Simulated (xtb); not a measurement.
# C3H7O (SMILES CCC[O]) at GFN2-xTB

Aim: the vertical doublet–quartet gap of C3H7O at GFN2-xTB, from 2 runs. 

Program for the calculation: xtb 6.7.1.

7 further runs of the same task are left out: 7 set aside as unsound or not needed.

### Step 1. Starting point

C3H7O: 11 atoms, total charge 0, spin state doublet. SMILES: `CCC[O]`. The coordinates come from a GFN2-xTB relaxation. This is one conformer, not always the lowest.

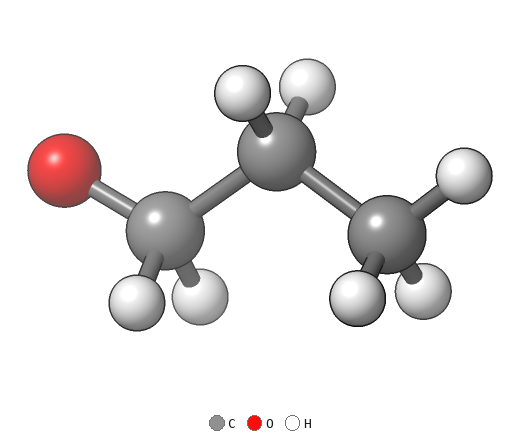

Viewed from a chosen angle; carbon grey, oxygen red, hydrogen white.

### Step 2. Energy and gradient at GFN2-xTB

Contents of coord:

```
$coord
     -1.842898711258      1.570797046573     -0.383123074507  c
     -0.185590002699     -0.191693818082      1.173878971356  c
      1.911817023023     -1.395978482784     -0.412735082880  c
      3.465663226257     -2.956514316500      0.706946543223  o
     -2.758943450170      0.549759124176     -1.915313016353  h
     -3.304148334386      2.403183609948      0.795404623116  h
     -0.727431174413      3.095768234623     -1.195213979303  h
     -1.325945232605     -1.699033861390      2.003015205797  h
      0.686083966807      0.839605317171      2.735019517432  h
      3.019971319764      0.124514054352     -1.395487153991  h
      1.061459164202     -2.340406908088     -2.112392553890  h
$end
```

The run is started by

```
$ xtb coord --json --grad --gfn 2 -u 1 > run.log
```

What it wrote (excerpt; [...] marks lines left out):

```text
* xtb version 6.7.1
[...]
          :  # basis functions                  23          :
[...]
          :  # electrons                        25          :
[...]
          :  Hamiltonian                  GFN2-xTB          :
[...]
          :  net charge                          0          :
          :  unpaired electrons                  1          :
[...]
   *** convergence criteria satisfied after 10 iterations ***
[...]
         ::                     SUMMARY                     ::
         :::::::::::::::::::::::::::::::::::::::::::::::::::::
         :: total energy             -13.959537601681 Eh    ::
         :: gradient norm              0.000401596968 Eh/a0 ::
         :: HOMO-LUMO gap             12.956646886222 eV    ::
         ::.................................................::
         :: SCC energy               -14.114668473019 Eh    ::
         :: -> isotropic ES            0.028864071171 Eh    ::
         :: -> anisotropic ES          0.002307637221 Eh    ::
         :: -> anisotropic XC          0.003451995465 Eh    ::
         :: -> dispersion             -0.004206333246 Eh    ::
         :: repulsion energy           0.155130871338 Eh    ::
         :: add. restraining           0.000000000000 Eh    ::
         :: total charge              -0.000000000000 e     ::
         :::::::::::::::::::::::::::::::::::::::::::::::::::::
[...]
        13        1.0057           -0.3929320             -10.6922 (HOMO)
        14                          0.0832160               2.2644 (LUMO)
[...]
     #   Z          covCN         q      C6AA      α(0)
     1   6 c        3.752    -0.112    22.698     6.794
     2   6 c        3.799    -0.078    21.997     6.678
     3   6 c        3.670     0.121    18.838     6.222
     4   8 o        0.855    -0.377    21.221     6.176
     5   1 h        0.925     0.037     2.493     2.469
     6   1 h        0.925     0.047     2.356     2.400
     7   1 h        0.925     0.037     2.494     2.470
     8   1 h        0.924     0.060     2.205     2.322
     9   1 h        0.924     0.059     2.205     2.322
    10   1 h        0.919     0.103     1.758     2.074
    11   1 h        0.919     0.103     1.755     2.072
[...]
     #   Z sym  total        # sym  WBO       # sym  WBO       # sym  WBO
 ---------------------------------------------------------------------------
     1   6 c    3.996 --     2 c    1.022     5 h    0.987     7 h    0.987
                             6 h    0.986
     2   6 c    3.994 --     1 c    1.022     3 c    0.984     8 h    0.964
                             9 h    0.963
     3   6 c    3.967 --     4 o    1.314     2 c    0.984    10 h    0.826
                            11 h    0.825
     4   8 o    1.609 --     3 c    1.314    11 h    0.101    10 h    0.101
     5   1 h    0.999 --     1 c    0.987
     6   1 h    0.998 --     1 c    0.986
     7   1 h    0.999 --     1 c    0.987
     8   1 h    0.996 --     2 c    0.964
     9   1 h    0.996 --     2 c    0.963
    10   1 h    0.972 --     3 c    0.826     4 o    0.101
[...]
molecular dipole:
                 x           y           z       tot (Debye)
 q only:       -0.755       0.751      -0.522
   full:       -0.860       0.876      -0.664       3.546
molecular quadrupole (traceless):
[...]
          | TOTAL ENERGY              -13.959537601681 Eh   |
          | GRADIENT NORM               0.000401596968 Eh/α |
          | HOMO-LUMO GAP              12.956646886222 eV   |
           -------------------------------------------------
[...]
```

Standard error:

```text
normal termination of xtb
```

Wall time 0.063 s (1 thread of Intel Xeon Platinum 8175M at 2.50GHz (Skylake/Cascade Lake), shared host).

### Step 3. The quartet at the same level

Contents of xcontrol:

```
$chrg 0
$spin 3
$end
```

Contents of struc.xyz:

```xyz
11
C3H7O
C     -0.97522     0.83123    -0.20274
C     -0.09821    -0.10144     0.62119
C      1.01169    -0.73872    -0.21841
O      1.83395    -1.56452     0.37410
H     -1.45997     0.29092    -1.01354
H     -1.74848     1.27171     0.42091
H     -0.38494     1.63821    -0.63248
H     -0.70166    -0.89909     1.05995
H      0.36306     0.44430     1.44731
H      1.59810     0.06589    -0.73846
H      0.56170    -1.23849    -1.11783
```

The run is started by

```
$ xtb --input xcontrol --gfn 2 --grad -- struc.xyz > xtb.out
```

What it wrote (excerpt; [...] marks lines left out):

```text
* xtb version 6.7.1
[...]
          :  # basis functions                  23          :
[...]
          :  # electrons                        25          :
[...]
          :  Hamiltonian                  GFN2-xTB          :
[...]
          :  net charge                          0          :
          :  unpaired electrons                  3          :
[...]
   *** convergence criteria satisfied after 16 iterations ***
[...]
         ::                     SUMMARY                     ::
         :::::::::::::::::::::::::::::::::::::::::::::::::::::
         :: total energy             -13.457831655306 Eh    ::
         :: gradient norm              0.276303355824 Eh/a0 ::
         :: HOMO-LUMO gap              0.045990756409 eV    ::
         ::.................................................::
         :: SCC energy               -13.612962526648 Eh    ::
         :: -> isotropic ES            0.018516130241 Eh    ::
         :: -> anisotropic ES          0.001200840411 Eh    ::
         :: -> anisotropic XC          0.004212060200 Eh    ::
         :: -> dispersion             -0.004218644701 Eh    ::
         :: repulsion energy           0.155130871342 Eh    ::
         :: add. restraining           0.000000000000 Eh    ::
         :: total charge               0.000000000000 e     ::
         :::::::::::::::::::::::::::::::::::::::::::::::::::::
[...]
        14        0.7088            0.0908180               2.4713 (HOMO)
        15        0.2912            0.0925081               2.5173 (LUMO)
[...]
molecular dipole:
                 x           y           z       tot (Debye)
 q only:       -0.328       0.396      -0.463
   full:       -0.362       0.461      -0.615       2.159
molecular quadrupole (traceless):
[...]
          | TOTAL ENERGY              -13.457831655306 Eh   |
          | GRADIENT NORM               0.276303355824 Eh/α |
          | HOMO-LUMO GAP               0.045990756409 eV   |
           -------------------------------------------------
[...]
```

Standard error:

```text
normal termination of xtb
```

Run time: 0.055 s. Hardware: 1 thread of Intel Xeon Platinum 8175M at 2.50GHz (Skylake/Cascade Lake), shared host.

### Step 4. Summary of results

At GFN2-xTB:

| quantity | value |
| --- | --- |
| doublet: total energy | -13.95954 Eh |
| doublet: dipole moment | 3.55 D |
| doublet: HOMO energy (partly filled) | -10.69 eV |
| doublet: LUMO energy | 2.26 eV |
| doublet: dispersion energy | -11.04 kJ/mol |
| doublet: largest force on an atom | 0.016 eV/Å |
| doublet: mean polarisability (D4 model) | 42.0 bohr³ |
| quartet: total energy | -13.45783 Eh |
| quartet: dipole moment | 2.16 D |
| quartet: dispersion energy | -11.08 kJ/mol |
| quartet: largest force on an atom | 9.262 eV/Å |
| quartet: mean polarisability (D4 model) | 42.1 bohr³ |
| vertical energy of the quartet above the doublet | 13.652 eV |

What this shows: The method runs without spin polarisation, so open shells lack the exchange term that lowers high spin: such gaps come out too high and can have the wrong sign. At this shape the quartet lies 13.65 eV (1317 kJ/mol) above the doublet. Mulliken charges (doublet) run from -0.38 on O4 to +0.12 on C3. Mulliken charges (quartet) run from -0.28 on O4 to +0.12 on H11.
